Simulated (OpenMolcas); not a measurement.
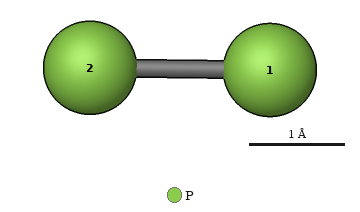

*The structure (ball-and-stick view, seen at a tilt; atoms are numbered from 1 in the order of the input).*

**Single-point calculation of P₂**

System: P₂ (diphosphorus).
Method: HF/ANO-R0, RHF, sfX2C (OpenMolcas 26.06).

Input file:
```
>>> EXPORT MOLCAS_PRINT=2

&GATEWAY
  COORD = input.xyz
  BASIS = ANO-R0
  GROUP = NoSym

&SEWARD

&SCF
  PRORBITALS = 0

&LOCALISATION
  OCCUPIED
  FREEZE
  PIPEK-MEZEY

&LOCALISATION
  FILEORB = $Project.LocOrb
  VIRTUAL
  PIPEK-MEZEY
```

File input.xyz:
```
2

P      0.000000     0.000000     0.000000
P      0.000000     0.000000     1.893400
```

Command:
```bash
export MOLCAS_MEM=1860
pymolcas step1.inp > step1.log
```

The program's output:
```
--- Start Module: gateway ---

                                              &GATEWAY

                       available to each process: 1.9 GB of memory, 1 thread

++    Symmetry information:
      ---------------------

                    Character Table for C1

                             E
                    a        1  x, y, xy, Rz, z, xz, Ry, yz, Rx, I
--

++    Basis set information:
      ----------------------

      Basis set label: P.ANO-R...3S2P.

      Electronic valence basis set:
      ------------------
      Associated Effective Charge  15.000000 au
      Associated Actual Charge     15.000000 au
      Nuclear Model: Finite nucleus - Gaussian distribution
        Gaussian exponent, Xi/bohr**(-2):  4.11175E+08

      Shell  nPrim  nBasis  Cartesian Spherical Contaminant
         s      16       3        X
         p      11       2        X
--

++    Molecular structure info:
      -------------------------

                    ************************************************
                    **** Cartesian Coordinates / bohr, angstrom ****
                    ************************************************

     Center  Label                x              y              z                     x              y              z
        1      P1               0.000000       0.000000       0.000000              0.000000       0.000000       0.000000
        2      P2               0.000000       0.000000       3.578007              0.000000       0.000000       1.893400
--

            Nuclear Potential Energy             62.88416202 au

--- Stop Module: gateway /rc=_RC_ALL_IS_WELL_ ---

--- Start Module: seward ---

                                              &SEWARD

                       available to each process: 1.9 GB of memory, 1 thread

               SEWARD will generate:
                  Multipole Moment integrals up to order  2
                  Kinetic Energy integrals
                  Nuclear Attraction integrals (finite nuclei - Gaussian type)
                  One-Electron Hamiltonian integrals
                  Velocity integrals
                  Relativistic X2C integrals
                  Orbital angular momentum around (  0.0000   0.0000   1.7890 )
                  Velocity quadrupole around (  0.0000   0.0000   1.7890 )
                  Atomic mean-field integrals
                  Two-Electron Repulsion integrals

                   Integrals are discarded if absolute value <: 1.00E-14
                   Integral cutoff threshold is set to       <: 1.00E-16

            Nuclear Potential Energy             62.88416202 au

      Basis set specifications :
      Symmetry species         a
      Basis functions           18

--- Stop Module: seward /rc=_RC_ALL_IS_WELL_ ---
--- Module seward spent 2 seconds ---

--- Start Module: scf ---

                                                &SCF

                       available to each process: 1.9 GB of memory, 1 thread

++    Input section:
      --------------

      Header of the integral files:

      Cartesian coordinates in angstrom:
      -----------------------------------------------------
      No.  Label        X            Y            Z
      -----------------------------------------------------
       1   P1         0.00000000   0.00000000   0.00000000
       2   P2         0.00000000   0.00000000   1.89340000
      -----------------------------------------------------
      Nuclear repulsion energy =   62.88416202
--

++    Orbital specifications:
      -----------------------

      Symmetry species               1
                                     a
      Frozen orbitals                0
      Occupied orbitals             15
      Secondary orbitals             3
      Deleted orbitals               0
      Total number of orbitals      18
      Number of basis functions     18
--

      Molecular charge                           0.000

++    Optimization specifications:
      ----------------------------

      SCF Algorithm: Conventional
      Minimized density differences are used
      Number of density matrices in core                 5
      Maximum number of NDDO SCF iterations            400
      Maximum number of HF SCF iterations              400
      Threshold for SCF energy change             1.00E-09
      Threshold for density matrix                1.00E-04
      Threshold for Fock matrix                   1.50E-04
      Threshold for linear dependence             1.00E-09
      Threshold at which DIIS is turned on        1.50E-01
      Maximum depth in the DIIS procedure                5
      Maximum depth in the BFGS Hessian update          30
      Threshold at which QNR/C2DIIS is turned on  7.50E-02
      Threshold for Norm(delta) (QNR/C2DIIS)      1.00E-03
      All orbitals punched on: SCFORB
--

      Input vectors read from INPORB
      Orbital file label: *Guess orbitals

++ Convergence information
                                   SCF        iterations: Energy and convergence statistics

Iter     Tot. SCF        One-elec.       Two-elec.     Energy      Max Dij or  Max Fij      DNorm      TNorm      AccCon     Time
         Energy          Energy          Energy        Change      Delta Norm                                                in Sec.
   1  -682.970569502 -1070.362116721   324.507385197   0.00E+00    1.17E-01*   3.20E-01*    7.80E+00   9.29E+01   None         0.
   2  -683.003672458 -1070.835029869   324.947195389  -3.31E-02*   2.81E-02*   1.70E-02*    5.13E-01   9.29E+01   EDIIS        0.
   3  -683.004219720 -1070.921939810   325.033558068  -5.47E-04*   3.17E-03*   3.45E-03*    4.99E-02   9.29E+01   c2DIIS       0.
   4  -683.004244778 -1070.944683307   325.056276507  -2.51E-05*   3.47E-04    3.27E-04*    4.72E-04   9.29E+01   QNRc2DIIS    0.
   5  -683.004245056 -1070.946849660   325.058442583  -2.77E-07*   9.88E-05    7.24E-05     1.79E-05   9.29E+01   QNRc2DIIS    0.
   6  -683.004245070 -1070.947466015   325.059058923  -1.44E-08*   1.29E-07    8.95E-07     6.84E-05   9.29E+01   QNRc2DIIS    0.
   7  -683.004245070 -1070.947465968   325.059058877  -6.82E-13    3.11E-10    2.84E-10     2.09E-04   9.29E+01   QNRc2DIIS    0.

       Convergence after   7 Iterations
--

 *****************************************************************************************************************************
 *                                             SCF/KS-DFT Program, Final results                                             *
 *                                                       Final Results                                                       *
 *****************************************************************************************************************************

::    Total SCF energy                               -683.0042450699
      One-electron energy                           -1070.9474659684
      Two-electron energy                             325.0590588765
      Nuclear repulsion energy                         62.8841620220
      Kinetic energy (interpolated)                   693.9035773673
      Virial theorem                                    0.9842927279
      Total spin, S(S+1)                                0.0000000000
      Total spin, S                                     0.0000000000
      Max non-diagonal density matrix element           0.0000000006
      Max non-diagonal Fock matrix element              0.0000000000

      No orbitals printed

++    Molecular charges:
      ------------------

      Mulliken charges per centre
      ---------------------------

                P1      P2
      Total   15.0000 15.0000

      N-E      0.0000 -0.0000

      Total electronic charge=   30.000000

      Total            charge=   -0.000000
--

++    Static properties:
      ------------------

      LoProp Charges per center

                   P1       P2
      Nuclear     15.0000  15.0000
      Electronic -15.0000 -15.0000

      Total        0.0000  -0.0000
--

++    Natural Bond Order analysis
      ---------------------------
      Based on LoProp computed density
      -------------------------------------------------------------------------------------
      Atom A       Atom B       Bond Order
        P1           P2             2.251
      -------------------------------------------------------------------------------------
      NBO located      4.503 electrons involved in    1 bonds.
      NBO located      1.002 non-bonded electrons on atom P1
      NBO located      0.998 non-bonded electrons on atom P1
      NBO located      1.000 non-bonded electrons on atom P1
      NBO located      0.999 non-bonded electrons on atom P1
      NBO located      0.999 non-bonded electrons on atom P1
      NBO located      1.002 non-bonded electrons on atom P2
      NBO located      0.998 non-bonded electrons on atom P2
      NBO located      1.000 non-bonded electrons on atom P2
      NBO located      0.999 non-bonded electrons on atom P2
      NBO located      0.999 non-bonded electrons on atom P2
      The remaining    1.105 electrons are to be considered as diffuse
--

++    Molecular properties:
      ---------------------

      Charge (e):
                      =   -0.0000
      Dipole Moment (debye):
      Origin of the operator (angstrom)=    0.0000    0.0000    0.9467
                   X=  3.1801E-14               Y=  5.8533E-16               Z= -2.5911E-12           Total=  2.5913E-12
      Quadrupole Moment (debye*angstrom):
      Origin of the operator (angstrom)=    0.0000    0.0000    0.9467
                  XX= -2.5475E+01              XY= -4.3403E-15              XZ=  2.0350E-13              YY= -2.5475E+01
                  YZ=  8.1704E-14              ZZ= -2.9018E+01
      In traceless form (debye*angstrom)
                  XX=  1.7715E+00              XY= -6.5104E-15              XZ=  3.0526E-13              YY=  1.7715E+00
                  YZ=  1.2256E-13              ZZ= -3.5430E+00
--

--- Stop Module: scf /rc=_RC_ALL_IS_WELL_ ---
--- Module scf spent 1 second ---

--- Start Module: localisation ---

                                           &LOCALISATION

                       available to each process: 1.9 GB of memory, 1 thread

 Header from vector file:

* SCF orbitals

 Pipek-Mezey localisation
 Convergence threshold:   1.0000E-06 (functional)
 Convergence threshold:   1.0000E-02 (gradient)
 Screening threshold  :   1.0000E-10 (orbital rotations)
 Frozen orbitals      :     10
 Orbitals to localise :      5

 CPU  time for localisation procedure:      0.00 seconds

++    Molecular orbitals:
      -------------------

      Title: Final localised MO's

      Molecular orbitals for symmetry species 1: a

      Basis set list:
        1 P1     1s                 10 P2     1s
        2 P1     2s                 11 P2     2s
        3 P1     3s                 12 P2     3s
        4 P1     2px                13 P2     2px
        5 P1     3px                14 P2     3px
        6 P1     2py                15 P2     2py
        7 P1     3py                16 P2     3py
        8 P1     2pz                17 P2     2pz
        9 P1     3pz                18 P2     3pz

  Index Energy  Occupation Coefficients ...

    1  -80.1660    2.0000          1 P1     1s     ( 0.707),    10 P2     1s     ( 0.707),

    2  -80.1660    2.0000          1 P1     1s     (-0.707),    10 P2     1s     ( 0.707),

    3   -7.5419    2.0000          2 P1     2s     ( 0.706),    11 P2     2s     ( 0.706),

    4   -7.5412    2.0000          2 P1     2s     (-0.707),    11 P2     2s     ( 0.707),

    5   -5.3955    2.0000          8 P1     2pz    (-0.707),    17 P2     2pz    ( 0.707),

    6   -5.3933    2.0000          8 P1     2pz    ( 0.707),    17 P2     2pz    ( 0.707),

    7   -5.3910    2.0000          6 P1     2py    ( 0.686),    15 P2     2py    ( 0.686),

    8   -5.3910    2.0000          4 P1     2px    ( 0.686),    13 P2     2px    ( 0.686),

    9   -5.3908    2.0000          4 P1     2px    (-0.597),     6 P1     2py    ( 0.379),    13 P2     2px    ( 0.597),    15 P2     2py    (-0.379),

   10   -5.3908    2.0000          4 P1     2px    (-0.379),     6 P1     2py    (-0.597),    13 P2     2px    ( 0.379),    15 P2     2py    ( 0.597),

   11    0.0000    2.0000         12 P2     3s     (-0.962),

   12    0.0000    2.0000          3 P1     3s     (-0.962),

   13    0.0000    2.0000          9 P1     3pz    (-0.556),    18 P2     3pz    ( 0.556),

   14    0.0000    2.0000          7 P1     3py    (-0.622),    16 P2     3py    (-0.622),

   15    0.0000    2.0000          5 P1     3px    ( 0.623),    14 P2     3px    ( 0.623),

   16    0.0538    0.0000          7 P1     3py    (-0.740),    16 P2     3py    ( 0.740),

   17    0.0538    0.0000          5 P1     3px    (-0.740),    14 P2     3px    ( 0.740),

   18    0.3446    0.0000          3 P1     3s     ( 0.794),     9 P1     3pz    ( 1.098),    12 P2     3s     (-0.794),    18 P2     3pz    ( 1.098),

--

--- Stop Module: localisation /rc=_RC_ALL_IS_WELL_ ---

--- Start Module: localisation ---

                                           &LOCALISATION

                       available to each process: 1.9 GB of memory, 1 thread

 Header from vector file:

*Localised orbitals

 Pipek-Mezey localisation
 Convergence threshold:   1.0000E-06 (functional)
 Convergence threshold:   1.0000E-02 (gradient)
 Screening threshold  :   1.0000E-10 (orbital rotations)
 Frozen orbitals      :     15
 Orbitals to localise :      3

 CPU  time for localisation procedure:      0.01 seconds

++    Molecular orbitals:
      -------------------

      Title: Final localised MO's

      Molecular orbitals for symmetry species 1: a

      Basis set list:
        1 P1     1s                 10 P2     1s
        2 P1     2s                 11 P2     2s
        3 P1     3s                 12 P2     3s
        4 P1     2px                13 P2     2px
        5 P1     3px                14 P2     3px
        6 P1     2py                15 P2     2py
        7 P1     3py                16 P2     3py
        8 P1     2pz                17 P2     2pz
        9 P1     3pz                18 P2     3pz

  Index Energy  Occupation Coefficients ...

    1  -80.1660    2.0000          1 P1     1s     ( 0.707),    10 P2     1s     ( 0.707),

    2  -80.1660    2.0000          1 P1     1s     (-0.707),    10 P2     1s     ( 0.707),

    3   -7.5419    2.0000          2 P1     2s     ( 0.706),    11 P2     2s     ( 0.706),

    4   -7.5412    2.0000          2 P1     2s     (-0.707),    11 P2     2s     ( 0.707),

    5   -5.3955    2.0000          8 P1     2pz    (-0.707),    17 P2     2pz    ( 0.707),

    6   -5.3933    2.0000          8 P1     2pz    ( 0.707),    17 P2     2pz    ( 0.707),

    7   -5.3910    2.0000          6 P1     2py    ( 0.686),    15 P2     2py    ( 0.686),

    8   -5.3910    2.0000          4 P1     2px    ( 0.686),    13 P2     2px    ( 0.686),

    9   -5.3908    2.0000          4 P1     2px    (-0.597),     6 P1     2py    ( 0.379),    13 P2     2px    ( 0.597),    15 P2     2py    (-0.379),

   10   -5.3908    2.0000          4 P1     2px    (-0.379),     6 P1     2py    (-0.597),    13 P2     2px    ( 0.379),    15 P2     2py    ( 0.597),

   11    0.0000    2.0000         12 P2     3s     (-0.962),

   12    0.0000    2.0000          3 P1     3s     (-0.962),

   13    0.0000    2.0000          9 P1     3pz    (-0.556),    18 P2     3pz    ( 0.556),

   14    0.0000    2.0000          7 P1     3py    (-0.622),    16 P2     3py    (-0.622),

   15    0.0000    2.0000          5 P1     3px    ( 0.623),    14 P2     3px    ( 0.623),

   16    0.0000    0.0000          7 P1     3py    (-0.797),    16 P2     3py    ( 0.797),

   17    0.0000    0.0000          5 P1     3px    (-0.797),    14 P2     3px    ( 0.797),

   18    0.0000    0.0000          3 P1     3s     ( 0.793),     9 P1     3pz    ( 1.098),    12 P2     3s     (-0.793),    18 P2     3pz    ( 1.098),

--

--- Stop Module: localisation /rc=_RC_ALL_IS_WELL_ ---

.##################.
.# Happy landing! #.
.##################.

    Timing: Wall=5.74 User=3.91 System=1.75
```

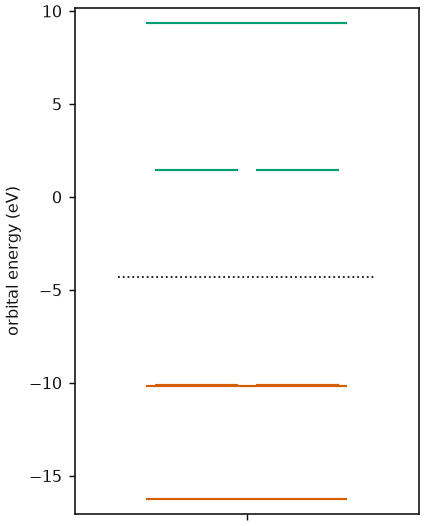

*Orbital energies near the frontier; the dotted line parts filled from empty levels, and levels within 0.02 eV of each other stand side by side.*

Highest filled −10.10 eV, lowest empty 1.46 eV, 11.56 eV apart.

Key numbers:

```json
{"quantity": "outcome", "value": "converged"}
{"quantity": "total energy", "value": "−683.004245 hartree"}
{"quantity": "basis functions", "value": "18"}
{"quantity": "HOMO", "value": "−10.10 eV"}
{"quantity": "LUMO", "value": "1.46 eV"}
{"quantity": "dipole moment", "value": "0.00 debye"}
{"quantity": "hardware", "value": "1 thread of AMD EPYC 7571, 12 GiB of memory available, shared host"}
{"quantity": "wall time", "value": "6.3 s"}
{"quantity": "peak memory", "value": "0.37 GiB"}
```
